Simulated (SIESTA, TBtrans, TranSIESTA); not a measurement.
# Green-function transport: 11 atomic layers of ZnSe(001), Se-terminated, between Pd(100) leads (relaxed at zero bias, lead layers held), part 2 of 4

A study of how the conductance of 11 atomic layers of ZnSe(001), Se-terminated, between Pd(100) leads (relaxed at zero bias, lead layers held) changes with the level of theory. The current runs along the third cell vector; the first and last atoms are layers of the leads.

SIESTA 5.4.2, TranSIESTA 5.4.2 and TBtrans 5.4.2; PBE, numerical atomic orbitals (DZP), PseudoDojo norm-conserving files converted to PSML; other levels are named step by step (the session's first sound run).

So far. Step 2 (Relaxation with the leads held): The path lists 5 of the run's 6 geometries; the energy of the last one is missing from the table. From the first geometry to the last the energy changes by -0.152 eV. Step 3 (One principal layer of the lead): SIESTA lists orbital radii in bohr. The longest on the lead's atoms, 7.50 bohr, is 3.97 Å, so two such orbitals overlap up to 7.94 Å; the nearest atoms of layers two apart are 10.05 Å apart.

In doubt: a PseudoDojo file used here is known to give poor structures and forces, which bears on pressures, cells, forces and phonons.

**4. The junction at zero bias**

This step: PBE, numerical atomic orbitals (DZP), PseudoDojo norm-conserving files converted to PSML; open system by non-equilibrium Green functions (TranSIESTA 5.4.2).

System of this step: 11 atomic layers of ZnSe(001), Se-terminated, between Pd(100) leads as built, then relaxed. The cell holds 37 atoms: 26 Pd, 6 Se and 5 Zn. Its edges and angles: a = 3.940 Å, b = 3.940 Å, c = 41.972 Å, α = 90.0°, β = 90.0°, γ = 90.0°. Regions: left electrode layer, 8 atoms (8 Pd); scattering region, 21 atoms (10 Pd, 6 Se and 5 Zn); right electrode layer, 8 atoms (8 Pd). The structure's axis is c.

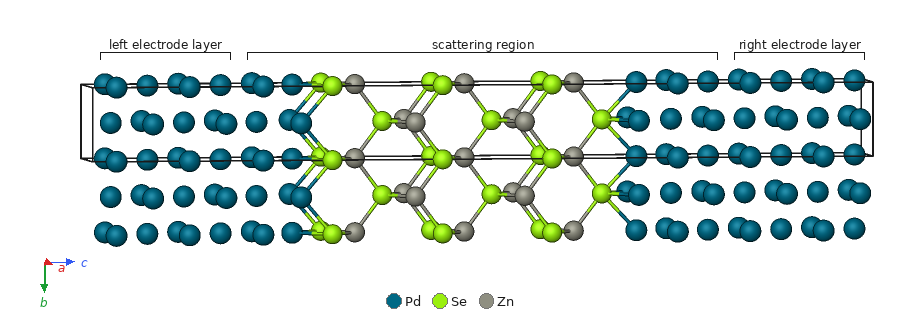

The cell of this step (palladium blue, selenium green, zinc grey). 1×2×1 cells are drawn. Some periodic images of atoms are drawn too.

The scattering region is made self-consistent with the leads attached; the density comes from a contour in the complex plane, and the charge is free to flow in or out.

DEV.fdf reads:

```
SystemLabel DEV
NumberOfAtoms 37
NumberOfSpecies 3
%block ChemicalSpeciesLabel
  1 46 Pd
  2 34 Se
  3 30 Zn
%endblock ChemicalSpeciesLabel
LatticeConstant 1.0 Ang
%block LatticeVectors
  3.940000 0.000000 0.000000
  0.000000 3.940000 0.000000
  0.000000 0.000000 41.972438
%endblock LatticeVectors
AtomicCoordinatesFormat Ang
%block AtomicCoordinatesAndAtomicSpecies
  0.000000 0.000000 0.985000 1
  1.970000 1.970000 0.985000 1
  1.970000 0.000000 2.955000 1
  0.000000 1.970000 2.955000 1
  0.000000 0.000000 4.925000 1
  1.970000 1.970000 4.925000 1
  1.970000 0.000000 6.895000 1
  0.000000 1.970000 6.895000 1
  0.000000 0.000000 8.884396 1
  1.970000 1.970000 8.825436 1
  1.970000 0.000000 10.746276 1
  0.000000 1.970000 10.918396 1
  0.000000 0.000000 12.601541 2
  1.970000 -0.000000 14.116266 3
  1.970000 1.970000 15.590606 2
  0.000000 1.970000 17.063446 3
  0.000000 -0.000000 18.532067 2
  1.970000 -0.000000 20.002185 3
  1.970000 1.970000 21.472866 2
  -0.000000 1.970000 22.940566 3
  0.000000 -0.000000 24.413448 2
  1.970000 0.000000 25.886134 3
  1.970000 1.970000 27.399987 2
  1.970000 0.000000 29.255759 1
  -0.000000 1.970000 29.083487 1
  -0.000000 -0.000000 31.177095 1
  1.970000 1.970000 31.118313 1
  1.970000 0.000000 33.106108 1
  0.000000 1.970000 33.115138 1
  0.000000 0.000000 35.077438 1
  1.970000 1.970000 35.077438 1
  1.970000 0.000000 37.047438 1
  0.000000 1.970000 37.047438 1
  0.000000 0.000000 39.017438 1
  1.970000 1.970000 39.017438 1
  1.970000 0.000000 40.987438 1
  0.000000 1.970000 40.987438 1
%endblock AtomicCoordinatesAndAtomicSpecies
XC.Functional GGA
XC.Authors PBE
PAO.BasisSize DZP
PAO.EnergyShift 0.01 Ry
PAO.SplitNorm 0.15
Mesh.Cutoff 300 Ry
ElectronicTemperature 300 K
Spin non-polarized
MaxSCFIterations 200
SCF.MustConverge true
SCF.DM.Tolerance 0.002
SCF.H.Tolerance 0.03 eV
TS.SCF.DM.Tolerance 0.0001
TS.SCF.H.Tolerance 2.205e-04 Ry
SCF.Mixer.Method Pulay
SCF.Mixer.Weight 0.05
SCF.Mixer.History 10
WriteMullikenPop 1
%block kgrid.MonkhorstPack
  8 0 0 0.0
  0 8 0 0.0
  0 0 2 0.0
%endblock kgrid.MonkhorstPack
%block TS.Elecs
  Left
  Right
%endblock TS.Elecs
%block TS.Elec.Left
  HS ELEC.TSHS
  DM-init bulk
  chemical-potential Left
  semi-inf-direction -A3
  electrode-position 1
  bulk true
  Eta 0.0001 eV
  Out-of-core false
  tbt.Out-of-core false
%endblock TS.Elec.Left
%block TS.Elec.Right
  HS ELEC.TSHS
  DM-init bulk
  chemical-potential Right
  semi-inf-direction +A3
  electrode-position end -1
  bulk true
  Eta 0.0001 eV
  Out-of-core false
  tbt.Out-of-core false
%endblock TS.Elec.Right
%block TS.ChemPots
  Left
  Right
%endblock TS.ChemPots
%block TS.ChemPot.Left
  mu V/2
  contour.eq
    begin
      C-Left
      T-Left
    end
%endblock TS.ChemPot.Left
%block TS.Contour.C-Left
  part circle
  from -150.0 eV + V/2 to -10 kT + V/2
  points 40
  method g-legendre
%endblock TS.Contour.C-Left
%block TS.Contour.T-Left
  part tail
  from prev to inf
  points 10
  method g-fermi
%endblock TS.Contour.T-Left
%block TS.ChemPot.Right
  mu -V/2
  contour.eq
    begin
      C-Right
      T-Right
    end
%endblock TS.ChemPot.Right
%block TS.Contour.C-Right
  part circle
  from -150.0 eV - V/2 to -10 kT - V/2
  points 40
  method g-legendre
%endblock TS.Contour.C-Right
%block TS.Contour.T-Right
  part tail
  from prev to inf
  points 10
  method g-fermi
%endblock TS.Contour.T-Right
TS.Elecs.Neglect.Principal true
TS.Contours.Eq.Pole 2.5 eV
%block TS.Contours.nEq
  neq
%endblock TS.Contours.nEq
%block TS.Contour.nEq.neq
  part line
  from -|V|/2 - 5 kT to |V|/2 + 5 kT
  delta 0.02 eV
  method mid-rule
%endblock TS.Contour.nEq.neq
Diag.ParallelOverK true
SaveElectrostaticPotential true
DM.UseSaveDM true
SolutionMethod transiesta
TS.Voltage 0 eV
TS.SCF.dQ.Converge false
TS.Contours.nEq.Eta 0.005 eV
```

Run with:

```
$ OMP_NUM_THREADS=1 mpirun -n 4 siesta DEV.fdf > dzp.scf0.out
```

Output:

```text
[set-up: chosen lines alone; mixer, timer, moment and ruler lines and repeats of a warning are left out throughout]
                           *  WELCOME TO SIESTA  *
reinit: Reading from file DEV.fdf
reinit: System Label: DEV
Semicore shell(s) with  8 electrons included in the valence for Pd
Semicore shell(s) with 10 electrons included in the valence for Se
Semicore shell(s) with  8 electrons included in the valence for Zn
# WARNING: This information might be incomplete!
siesta: System type = bulk
initatomlists: Number of atoms, orbitals, and projectors:     37   697   666
redata: Spin configuration                          = none
redata: Mesh Cutoff                                 =   300.0000 Ry
redata: Max. number of SCF Iter                     =      200
Total number of electrons:   664.000000
siesta: k-grid: Number of k-points = 77
Electrode: Left has very few k-points in the semi-infinite direction, at least 20 is recommended.
ts: Voltage                                         =    0.0000 Volts
ts: Electronic temperature                          =  300.000000 K
ts: Solution method                                 =    BTD
ts:           >> Electrodes <<
ts: >> Left
ts:   Semi-infinite direction for electrode         = negative wrt. E3
ts:   Chemical shift                                =    0.000000 eV
ts:   Electronic temperature                        =  300.000000 K
ts:   Bulk H, S in electrode region                 =    T
ts: >> Right
ts:   Semi-infinite direction for electrode         = positive wrt. E3
ts:   Chemical shift                                =    0.000000 eV
ts:   Electronic temperature                        =  300.000000 K
ts:   Bulk H, S in electrode region                 =    T
ts:            >> Residual contour <<
ts:    Number of poles                              =   16
ts:          >> Equilibrium contour <<
 Left principal cell is perfect!
 Right principal cell is perfect!
Attempting to read DM, EDM from TSDE file... Failed...
Attempting to read DM from file... Failed...
transiesta: Initialization run using siesta
InitMesh: MESH = 48 x 48 x 450 = 1036800
InitMesh: Mesh cutoff (required, used) =   300.000   317.686 Ry
[...]
iscf     Eharris(eV)        E_KS(eV)     FreeEng(eV)     dDmax    Ef(eV) dHmax(eV)
   scf:    1   -60834.741186  -116369.592631  -116369.729009  1.400775 -1.262460**********
   scf:    2  2972836.933214   794531.913136   794531.866147332.763859-43.629890**********
   scf:    3  -427339.214060   -87835.760909   -87835.856768326.090546 -5.739920**********
   scf:    4  -146467.231645  -143248.270559  -143248.383840  5.102889 -5.236956243.708204
   scf:    5  -141950.103455  -143557.973801  -143558.092725  0.463133 -5.256469219.905235
   scf:    6  -143867.071616  -143983.718824  -143983.848485  0.806860 -4.807811 44.823713
   scf:    7  -144013.699916  -144027.327417  -144027.464063  0.114695 -5.092939 39.750032
   scf:    8  -144011.880077  -144031.125575  -144031.259723  0.065092 -5.162770 50.033951
   scf:    9  -144007.120814  -144023.768763  -144023.899979  0.081936 -5.264725 66.043873
   scf:   10  -142966.493160  -143741.581920  -143741.692876  0.195169 -5.080438198.019336
   scf:   11  -142727.497046  -143794.929063  -143795.064043  0.241978 -5.567725185.302364
   scf:   12  -142840.994713  -143370.220049  -143370.331291  0.113047 -5.801797294.765882
[... 39 further cycles ...]
ts-scf:   19  -164339.167924  -164339.386221  -164339.386221  0.003925 -5.691591  0.094910
ts-q:         D        E1        C1        E2        C2         dQ
ts-q:   375.060   142.804     0.933   142.804     1.202 -0.137E-02
ts-scf:   20  -164339.340732  -164339.369090  -164339.369090  0.004295 -5.691591  0.085557
ts-q:   375.058   142.804     0.935   142.804     1.203 -0.812E-04
ts-scf:   21  -164339.499891  -164339.433618  -164339.433618  0.002242 -5.691591  0.031689
ts-q:   375.058   142.804     0.936   142.804     1.204  0.188E-02
ts-scf:   22  -164339.582107  -164339.506416  -164339.506416  0.001266 -5.691591  0.047757
ts-q:   375.059   142.804     0.937   142.804     1.204  0.299E-02
ts-scf:   23  -164339.496775  -164339.500775  -164339.500775  0.000802 -5.691591  0.044306
ts-q:   375.057   142.804     0.937   142.804     1.204  0.147E-02
ts-scf:   24  -164339.463344  -164339.483194  -164339.483194  0.000397 -5.691591  0.016180
ts-q:   375.057   142.804     0.937   142.804     1.203  0.103E-02
ts-scf:   25  -164339.470358  -164339.477105  -164339.477105  0.000287 -5.691591  0.004566
ts-q:   375.056   142.804     0.938   142.804     1.203  0.687E-03
ts-scf:   26  -164339.424675  -164339.451148  -164339.451148  0.000588 -5.691591  0.009620
ts-q:   375.056   142.804     0.938   142.804     1.203  0.850E-03
ts-scf:   27  -164339.469782  -164339.460344  -164339.460344  0.000175 -5.691591  0.006283
ts-q:   375.056   142.804     0.938   142.804     1.203  0.857E-03
ts-scf:   28  -164339.464681  -164339.462508  -164339.462508  0.000061 -5.691591  0.003240
ts-q:   375.056   142.804     0.938   142.804     1.203  0.820E-03
ts-scf:   29  -164339.456081  -164339.459321  -164339.459321  0.000114 -5.691591  0.001604
ts-q:   375.056   142.804     0.938   142.804     1.203  0.817E-03
ts-scf:   30  -164339.453999  -164339.456662  -164339.456662  0.000043 -5.691591  0.002604
SCF Convergence by DM+H criterion
max |DM_out - DM_in|         :     0.0000431561
max |H_out - H_in|      (eV) :     0.0026038694
     Q(TS) - Q(dev)          :     0.0008172345
SCF cycle converged after 30 iterations
[...]
siesta: E_KS(eV) =          -144052.9475
[...]
Max    2.715193    constrained
[...]
Max    2.715193    constrained
[...]
transiesta: Charge distribution, target =    664.00000
Total charge                  [Q]  :    664.00082
Device                        [D]  :    375.05578
Left                          [E1] :   142.80365
Left                 / device [C1] :     0.93807
Right                         [E2] :   142.80365
Right                / device [C2] :     1.20332
Other                         [O]  :      1.19635
Excess charge                [dQ]  :  8.17235E-04
[...]
siesta: Final energy (eV):
siesta:  Band Struct. =  -23801.297964
siesta:       Kinetic =   57574.348845
siesta:       Hartree =  113924.222962
siesta:         Edftu =       0.000000
siesta:       Eso     =       0.000000
siesta:    Ext. field =       0.000000
siesta:         Exch. =  -20767.594321
siesta:         Corr. =   -1211.510852
siesta:     Bulk bias =       0.000000
siesta:   Exch.-corr. =  -21979.105174
siesta:  Ion-electron = -290620.335966
siesta:       Ion-ion =   -2952.078189
siesta:       Ekinion =       0.000000
siesta: D3 dispersion =       0.000000
siesta:         Total = -144052.947521
ts:         E-dN  =       0.000000
ts:     Band Stru =  -14330.344353
ts:       Kinetic =   37834.696707
ts:      Ion-elec = -291167.192968
ts:         Total = -164339.456662
siesta:         Fermi =      -5.691591
[...]
WARNING: BASIS_ENTHALPY and BASIS_HARRIS_ENTHALPY files are deprecated. They will be removed in future releases.
[...]
Job completed
Job completed
```

It took 63 min on 4 MPI ranks of Arm Neoverse V1, shared host; peak memory 1.6 GiB.

Numbers from this step:

| Item | Value |
| --- | --- |
| orbitals | 697 |
| excess charge of the open region | 8.17e-4 e |

The open region is not held to a fixed charge; it ends 8.2e-4 electron over neutrality, which is small.

**5. T(E) at 0 V**

This step: PBE, numerical atomic orbitals (DZP), PseudoDojo norm-conserving files converted to PSML; open system by non-equilibrium Green functions (TBtrans 5.4.2).

With the Hamiltonian fixed, the transmission follows on an energy grid along the real axis; no further self-consistency is needed.

TBT.fdf reads:

```
TS.Voltage 0 eV
%block TBT.k
  14 0 0 0.0
  0 14 0 0.0
  0 0 1 0.0
%endblock TBT.k
%block TBT.Contour.line
  from -0.62 eV to 0.62 eV
  delta 0.04 eV
  method mid-rule
%endblock TBT.Contour.line
TBT.T.Bulk true
TBT.DOS.Gf true
TBT.T.Eig 0
TBT.Elecs.Eta 0.0001 eV
%include DEV.fdf
```

Run with:

```
$ OMP_NUM_THREADS=1 mpirun -n 4 tbtrans TBT.fdf > dzp.tbt0.out
```

Output:

```text
[set-up: chosen lines alone; mixer, timer, moment and ruler lines and repeats of a warning are left out throughout]
                           *  WELCOME TO TBtrans  *
reinit: Reading from file TBT.fdf
reinit: System Label: DEV
tbt: Number of transport k-points = 100
tbt: Electronic temperature (reference)             =  300.0000 K
tbt: No applied bias
tbt:           >> Electrodes <<
tbt: >> Left
tbt:   Chemical shift                               =    0.000000 eV
tbt:   Electronic temperature                       =  300.000000 K
tbt:   Electrode self-energy imaginary Eta          =  0.1000E-03 eV
tbt: >> Right
tbt:   Chemical shift                               =    0.000000 eV
tbt:   Electronic temperature                       =  300.000000 K
tbt:   Electrode self-energy imaginary Eta          =  0.1000E-03 eV
ts:              >> TBtrans contour <<
 Left principal cell is perfect!
 Right principal cell is perfect!
Region (21): [A]-device
  [ 9 -- 29 ]
  [ 1 -- 8 ]
  [ 9 -- 14 ]
  [ 30 -- 37 ]
  [ 23 -- 29 ]
Region (4): [TRI] device region
tbt: [memory] sum of electrode and sparse: 14.364 MB
tbt: Estimated file size of DEV.TBT.nc: 8.288 MB
[...]
Currents (ensure entire Fermi function window):
Left -> Right, V [V] / I [A]:  0.00000     V /  0.00000     A
Left -> Right, V [V] / P [W]:  0.00000     V /  0.00000     W
```

Run time: 5.4 min. Hardware: 4 MPI ranks; peak memory 0.22 GiB.

This step gave:

```yaml
transmission_at_the_fermi_level: 0.005355
open_channels_of_the_lead: 3.163
conductance: 0.005680 G₀
conductance_per_area: 2.83e12 S/m²
```

One spin. Transmission against energy, zero at the Fermi level:

```csv
energy (eV),transmission
-0.600,0.00262
-0.520,0.00292
-0.400,0.00341
-0.320,0.00379
-0.240,0.00449
-0.120,0.00594
-0.080,0.00595
-0.040,0.00550
0.000,0.00535
0.040,0.00503
0.080,0.0103
0.120,0.00545
0.240,0.00694
0.320,0.00211
0.400,0.00252
0.520,0.00374
0.600,0.00502
```

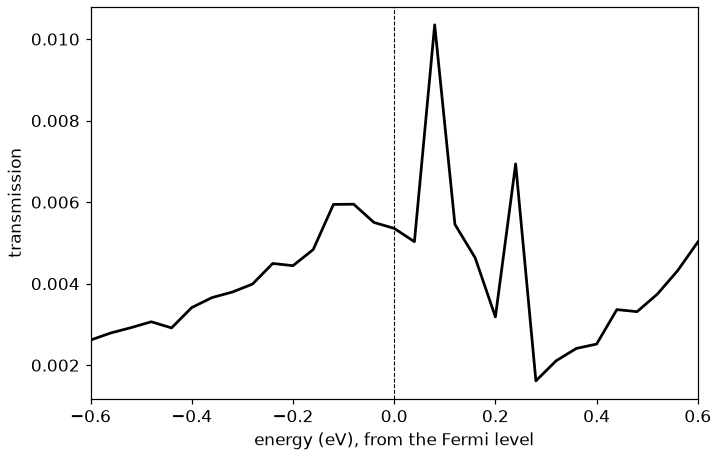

Transmission against energy.

At the mean Fermi level; k in fractions of b1, b2. Transmission by k, the first 40 of 100 rows:

```csv
k1,k2,weight,t
-0.4286,0,0.0102,0.002601
-0.3571,0,0.0102,0.001442
-0.2857,0,0.0102,2.18e-4
-0.2143,0,0.0102,0.002854
-0.1429,0,0.0102,0.02656
-0.07143,0,0.0102,0.1185
0,0,0.005102,0.09663
0.5,0,0.005102,0.003264
-0.4286,0.07143,0.0102,0.001912
-0.3571,0.07143,0.0102,0.001079
-0.2857,0.07143,0.0102,8.04e-4
-0.2143,0.07143,0.0102,0.003236
-0.1429,0.07143,0.0102,0.00292
-0.07143,0.07143,0.0102,0.04736
0,0.07143,0.0102,0.1292
0.07143,0.07143,0.0102,0.04736
0.1429,0.07143,0.0102,0.00292
0.2143,0.07143,0.0102,0.003236
0.2857,0.07143,0.0102,8.04e-4
0.3571,0.07143,0.0102,0.001079
0.4286,0.07143,0.0102,0.001912
0.5,0.07143,0.0102,0.002576
-0.4286,0.1429,0.0102,4.10e-5
-0.3571,0.1429,0.0102,1.91e-4
-0.2857,0.1429,0.0102,4.79e-4
-0.2143,0.1429,0.0102,9.07e-4
-0.1429,0.1429,0.0102,5.58e-4
-0.07143,0.1429,0.0102,0.004253
0,0.1429,0.0102,0.02839
0.07143,0.1429,0.0102,0.004253
0.1429,0.1429,0.0102,5.58e-4
0.2143,0.1429,0.0102,9.07e-4
0.2857,0.1429,0.0102,4.79e-4
0.3571,0.1429,0.0102,1.91e-4
0.4286,0.1429,0.0102,4.10e-5
0.5,0.1429,0.0102,3.88e-4
-0.4286,0.2143,0.0102,3.39e-5
-0.3571,0.2143,0.0102,7.78e-6
-0.2857,0.2143,0.0102,1.18e-4
-0.2143,0.2143,0.0102,4.76e-4
```

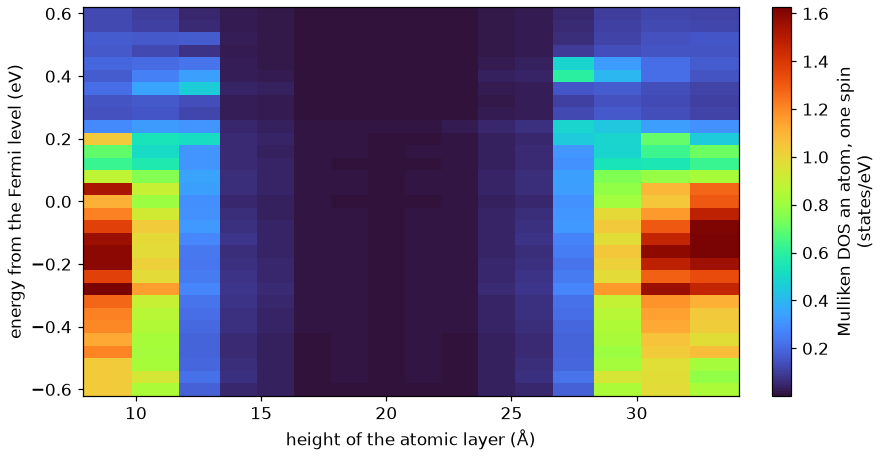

Mulliken DOS an atom, one spin over height of the atomic layer and energy from the Fermi level.

One spin. Open channels of the lead against energy, zero at the Fermi level:

```csv
energy (eV),open channels of the lead
-0.600,4.65
-0.520,4.45
-0.400,4.77
-0.320,4.73
-0.240,4.61
-0.120,4.61
-0.040,3.65
0.000,3.16
0.040,2.69
0.120,1.98
0.240,1.47
0.320,1.19
0.400,1.23
0.520,1.31
0.600,1.29
```

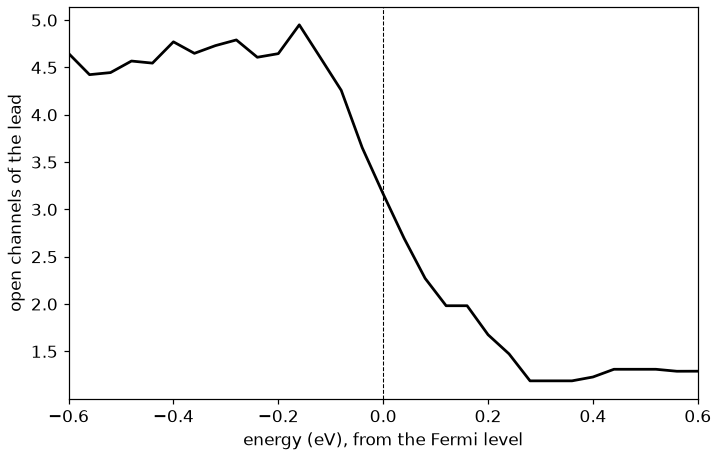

Open channels of the lead, plotted against energy.

One spin; device region. Density of states, device against energy, zero at the Fermi level; read off at these points:

```csv
energy (eV),"density of states, device (states/eV)"
-0.600,9.61
-0.520,9.55
-0.400,10.8
-0.320,11.4
-0.280,14.8
-0.240,12.7
-0.160,14.8
-0.120,14.1
-0.040,12.4
0.000,11.0
0.040,12.1
0.120,6.67
0.240,4.45
0.320,1.78
0.400,3.48
0.520,1.83
0.600,1.33
```

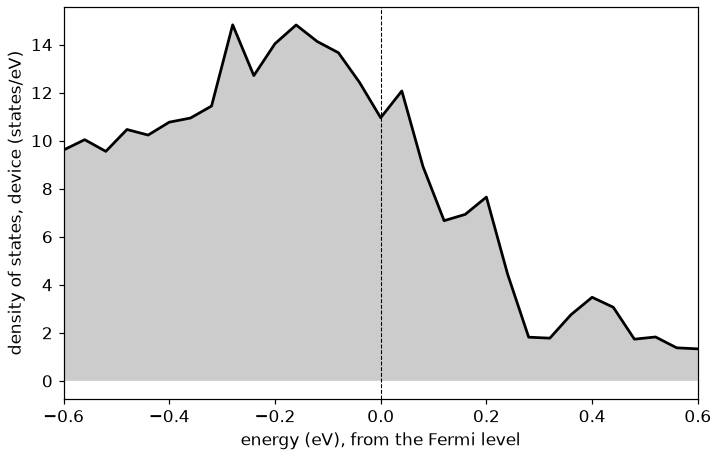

Density of states, device, plotted against energy.

The conductance is 0.00568 G0. By hand: With G0 = 2e²/h = 77.48 µS, G = 0.00568 × 77.48 µS = 0.440 µS, a resistance of 2.27 MΩ a cell. Per area that is a resistance of 0.353 Ω µm². The largest transmission lies at k = (0.00, 0.07), 0.13.

**6. The junction at zero bias, case periodic cell**

This step: PBE, numerical atomic orbitals (DZP), PseudoDojo norm-conserving files converted to PSML; periodic run of the junction (SIESTA 5.4.2).

Changed here: periodic cell. A periodic run needs no contour and no self-energies in its cycle; at zero bias it agrees with the open one where the leads screen well.

Changes to DEV.fdf since step 4:

```diff
@@ -64,6 +64,4 @@
 SCF.MustConverge true
-SCF.DM.Tolerance 0.002
-SCF.H.Tolerance 0.03 eV
-TS.SCF.DM.Tolerance 0.0001
-TS.SCF.H.Tolerance 2.205e-04 Ry
+SCF.DM.Tolerance 0.0001
+SCF.H.Tolerance 0.001 eV
 SCF.Mixer.Method Pulay
@@ -161,5 +159,3 @@
 DM.UseSaveDM true
-SolutionMethod transiesta
-TS.Voltage 0 eV
-TS.SCF.dQ.Converge false
-TS.Contours.nEq.Eta 0.005 eV
+SolutionMethod diagon
+TS.HS.Save true
```

Run with:

```
$ OMP_NUM_THREADS=1 mpirun -n 4 siesta DEV.fdf > periodic.scf0.out
```

Output:

```text
[...]
initatomlists: Number of atoms, orbitals, and projectors:     37   697   666
siesta: k-grid: Number of k-points = 77
Attempting to read DM from file... Failed...
InitMesh: MESH = 48 x 48 x 450 = 1036800
[...]
iscf     Eharris(eV)        E_KS(eV)     FreeEng(eV)     dDmax    Ef(eV) dHmax(eV)
[...]
scf:   40  -144053.225503  -144053.225498  -144053.365391  0.000074 -4.204113  0.002453
   scf:   41  -144053.225495  -144053.225497  -144053.365391  0.000057 -4.204257  0.003770
   scf:   42  -144053.225504  -144053.225500  -144053.365392  0.000049 -4.204278  0.001675
   scf:   43  -144053.225500  -144053.225500  -144053.365392  0.000019 -4.204320  0.000968
[...]
SCF Convergence by DM+H criterion
max |DM_out - DM_in|         :     0.0000189820
max |H_out - H_in|      (eV) :     0.0009681196
SCF cycle converged after 43 iterations
siesta:         Total = -144053.225500
siesta:         Fermi =      -4.204320
Job completed
```

The job ended after 23 min (4 MPI ranks; peak memory 1.6 GiB).

Counted from each run's Fermi level, the end layer's on-site energies lie 0.0043 eV from those of the bulk electrode, a small step on average.

[end of part 2 of 4]

[Logs are printed without paths, hosts, clocks, repeated set-up lines and the standing remarks that a program may print on its own settings, such as how far it seeks lower states.]

[Hosts, paths, dates, database ids (printed as entryN), source tags and the programs' standing remarks are cut or masked in the printed files.]

[The hand estimate by Mott's formula is printed only where it lies within 25 % of the full integral.]
